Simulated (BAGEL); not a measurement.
**CH6BS− (SMILES [BH3-]SC) at B3LYP/6-31G(d) (density fitting with qzvpp-jkfit, spherical functions)**

Aim: the energy change on altering one bond length of CH6BS− at B3LYP/6-31G* (density fitting with qzvpp-jkfit, spherical functions), from 2 runs. 

Program for the calculation: BAGEL 1.2.2.

2 further runs of the same task are left out: 2 set aside as unsound or not needed.

## (1) The molecule

The species is CH6BS− (9 atoms), meant as a singlet with charge -1. As SMILES, `[BH3-]SC`. The shape is that of a GFN2-xTB optimisation.

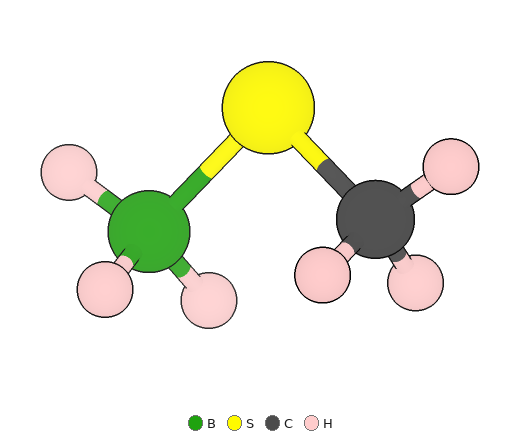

Viewed from a chosen angle; boron green, sulfur yellow, carbon dark grey, hydrogen pink.

## (2) A single-point energy at B3LYP/6-31G(d) (density fitting with qzvpp-jkfit, spherical functions)

Contents of dft.json:

```json
{ "bagel" : [

{
  "title" : "molecule",
  "basis" : "6-31gs.json",
  "df_basis" : "qzvpp-jkfit",
  "angstrom" : true,
  "geometry" : [
    { "atom" : "B", "xyz" : [      -0.618650,       0.654210,      -1.106450 ] },
    { "atom" : "S", "xyz" : [       1.109260,       0.563060,      -0.203960 ] },
    { "atom" : "C", "xyz" : [       0.645970,      -0.629560,       1.087830 ] },
    { "atom" : "H", "xyz" : [      -0.878720,      -0.466720,      -1.485030 ] },
    { "atom" : "H", "xyz" : [      -0.491280,       1.422310,      -2.023830 ] },
    { "atom" : "H", "xyz" : [      -1.423490,       1.049130,      -0.291080 ] },
    { "atom" : "H", "xyz" : [      -0.177570,      -0.222320,       1.673300 ] },
    { "atom" : "H", "xyz" : [       0.327520,      -1.560850,       0.620290 ] },
    { "atom" : "H", "xyz" : [       1.506950,      -0.809250,       1.728930 ] }
  ]
},

{ "title" : "ks", "xc_func" : "b3lyp", "charge" : -1 },

{ "title" : "print", "file" : "orbitals.molden", "orbitals" : true }

]}
```

The basis set 6-31G* is read from a file made from the Basis Set Exchange's data (not shown).

Run with:

```
BAGEL_NUM_THREADS=1 BAGEL dft.json > dft.out
```

Output:

```text
* using 1 threads per process

  ===============================================================
  ===============================================================

  *** Geometry ***

  { "atom" : "B", "xyz" : [     -1.169079,      1.236278,     -2.090887 ] },
  { "atom" : "S", "xyz" : [      2.096198,      1.064029,     -0.385429 ] },
  { "atom" : "C", "xyz" : [      1.220706,     -1.189696,      2.055701 ] },
  { "atom" : "H", "xyz" : [     -1.660540,     -0.881973,     -2.806300 ] },
  { "atom" : "H", "xyz" : [     -0.928385,      2.687776,     -3.824484 ] },
  { "atom" : "H", "xyz" : [     -2.690006,      1.982568,     -0.550061 ] },
  { "atom" : "H", "xyz" : [     -0.335559,     -0.420124,      3.162079 ] },
  { "atom" : "H", "xyz" : [      0.618923,     -2.949579,      1.172178 ] },
  { "atom" : "H", "xyz" : [      2.847723,     -1.529261,      3.267204 ] },

  Number of auxiliary basis functions:      386

  Since a DF basis is specified, we compute 2- and 3-index integrals:
    o Being stored without compression. Storage requirement is 0.010 GB

  Number of basis functions:       58
  Number of electrons      :       33

    * METHOD: MOLECULE                             0.35

  *** Kohn-Sham DFT ***

    * Removing 15661 points whose weight is below 1.00e-10
    * Grid points: 118493

  === Nuclear Repulsion ===
    99.4017758891

       - DIIS with orbital gradients will be used.

  === KS iteration (b3lyp / 6-31gs.json) ===
      0       -417.74704032          0.10968158           0.55
      1       -358.38778020          0.20236795           0.57
      2       -415.10220937          0.10363633           0.52
      3       -449.30853531          0.12953740           0.50
      4       -448.88231584          0.12864576           0.57
      5       -455.52469107          0.11786323           0.63
      6       -455.55477174          0.11895352           0.61
      7       -456.55289601          0.10762047           0.56
      8       -422.74159021          0.20368418           0.55
      9       -464.41238632          0.03178112           0.56
     10       -464.50770317          0.02925758           0.55
     11       -464.78994050          0.00350304           0.52
     12       -464.79448127          0.00147336           0.52
     13       -464.79507642          0.00076170           0.53
     14       -464.79524925          0.00007820           0.52
     15       -464.79525104          0.00001992           0.60
     16       -464.79525120          0.00000660           0.44
     17       -464.79525122          0.00000060           0.55
     18       -464.79525122          0.00000011           0.53
     19       -464.79525122          0.00000005           0.61
     20       -464.79525122          0.00000001           0.75
     21       -464.79525122          0.00000001           0.62
    * SCF iteration converged.

    * Permanent dipole moment:
           (   -0.800942,     0.799120,    -1.371860) a.u.

    * METHOD: KS                                  13.64

    * METHOD: PRINT                                0.01

  ===============================================================
```

Run time: 15 s. Hardware: 1 thread of Intel Xeon at 2.50GHz (Skylake/Cascade Lake), shared host; peak memory 0.34 GiB.

## (3) The distorted shape at the same level

Contents of calc.json:

```json
{ "bagel": [

{
  "title": "molecule",
  "basis": "6-31gs.json",
  "df_basis": "qzvpp-jkfit",
  "angstrom": true,
  "geometry": [
    { "atom": "B", "xyz": [      -0.570877,       0.793920,      -1.036311 ] },
    { "atom": "S", "xyz": [       1.157033,       0.702770,      -0.133821 ] },
    { "atom": "C", "xyz": [       0.693743,      -0.489850,       1.157969 ] },
    { "atom": "H", "xyz": [      -0.830947,      -0.327010,      -1.414891 ] },
    { "atom": "H", "xyz": [      -0.443507,       1.562020,      -1.953691 ] },
    { "atom": "H", "xyz": [      -1.375717,       1.188840,      -0.220941 ] },
    { "atom": "H", "xyz": [      -0.129797,      -0.082610,       1.743439 ] },
    { "atom": "H", "xyz": [       0.327520,      -1.560850,       0.620290 ] },
    { "atom": "H", "xyz": [       1.554723,      -0.669540,       1.799069 ] }
  ]
},

{
  "title": "ks",
  "xc_func": "b3lyp",
  "charge": -1
},

{
  "title": "print",
  "file": "orbitals.molden",
  "orbitals": true
}

]}
```

The basis set 6-31G* is read from a file made from the Basis Set Exchange's data (not shown).

Run with:

```
BAGEL_NUM_THREADS=1 BAGEL calc.json > calc.out
```

Output:

```text
* using 1 threads per process

  ===============================================================
  ===============================================================

  *** Geometry ***

  { "atom" : "B", "xyz" : [     -1.078801,      1.500291,     -1.958344 ] },
  { "atom" : "S", "xyz" : [      2.186475,      1.328043,     -0.252885 ] },
  { "atom" : "C", "xyz" : [      1.310984,     -0.925682,      2.188244 ] },
  { "atom" : "H", "xyz" : [     -1.570262,     -0.617959,     -2.673756 ] },
  { "atom" : "H", "xyz" : [     -0.838107,      2.951790,     -3.691941 ] },
  { "atom" : "H", "xyz" : [     -2.599728,      2.246582,     -0.417518 ] },
  { "atom" : "H", "xyz" : [     -0.245281,     -0.156110,      3.294622 ] },
  { "atom" : "H", "xyz" : [      0.618923,     -2.949579,      1.172178 ] },
  { "atom" : "H", "xyz" : [      2.938001,     -1.265247,      3.399748 ] },

  Number of auxiliary basis functions:      386

  Since a DF basis is specified, we compute 2- and 3-index integrals:
    o Being stored without compression. Storage requirement is 0.010 GB

  Number of basis functions:       58
  Number of electrons      :       33

    * METHOD: MOLECULE                             0.36

  *** Kohn-Sham DFT ***

    * Removing 15443 points whose weight is below 1.00e-10
    * Grid points: 118711

  === Nuclear Repulsion ===
    98.7968059750

       - DIIS with orbital gradients will be used.

  === KS iteration (b3lyp / 6-31gs.json) ===
      0       -417.82998969          0.10813859           0.59
      1       -358.37281770          0.20093851           0.55
      2       -415.31811519          0.10350197           0.58
      3       -449.53833640          0.12836109           0.52
      4       -449.04122889          0.12861530           0.55
      5       -455.73404147          0.11579547           0.60
      6       -455.75219633          0.11660454           0.55
      7       -456.79541938          0.10613137           0.55
      8       -423.08591705          0.20481020           0.52
      9       -464.46989412          0.02866574           0.60
     10       -464.56395435          0.02602813           0.63
     11       -464.77934710          0.00357761           0.64
     12       -464.78405794          0.00135757           0.56
     13       -464.78453460          0.00068654           0.53
     14       -464.78467621          0.00007016           0.59
     15       -464.78467758          0.00001833           0.52
     16       -464.78467770          0.00000581           0.45
     17       -464.78467771          0.00000103           0.55
     18       -464.78467771          0.00000024           0.54
     19       -464.78467771          0.00000008           0.55
     20       -464.78467771          0.00000001           0.56
     21       -464.78467771          0.00000000           0.56
    * SCF iteration converged.

    * Permanent dipole moment:
           (   -0.822359,     0.710358,    -1.363693) a.u.

    * METHOD: KS                                  13.59

    * METHOD: PRINT                                0.01

  ===============================================================
```

Wall time 14 s (1 thread of Intel Xeon at 2.50GHz (Skylake/Cascade Lake), shared host); peak memory 0.34 GiB.

## (4) Summary of results

Level: B3LYP/6-31G* (density fitting with qzvpp-jkfit, spherical functions).

| quantity | value |
| --- | --- |
| first shape: total energy | -464.79525 Eh |
| first shape: HOMO energy | 0.09 eV |
| first shape: LUMO energy | 6.85 eV |
| first shape: HOMO–LUMO gap (to an unbound level, set by the basis) | 6.76 eV |
| distorted shape: total energy | -464.78468 Eh |
| distorted shape: HOMO energy | 0.03 eV |
| distorted shape: LUMO energy | 6.55 eV |
| distorted shape: HOMO–LUMO gap (to an unbound level, set by the basis) | 6.52 eV |
| energy change with the C3–H8 bond stretched from 1.090 to 1.253 Å | 0.288 eV |

What this shows: With the C3–H8 bond stretched from 1.090 to 1.253 Å the energy rises by 0.29 eV (27.8 kJ/mol). The first shape isn't relaxed at this level, so the change isn't measured from a minimum. The HOMO (first shape) lies at positive energy, 0.09 eV; only total energies tell whether the electron is bound. The HOMO (distorted shape) lies at positive energy, 0.03 eV; only total energies tell whether the electron is bound.
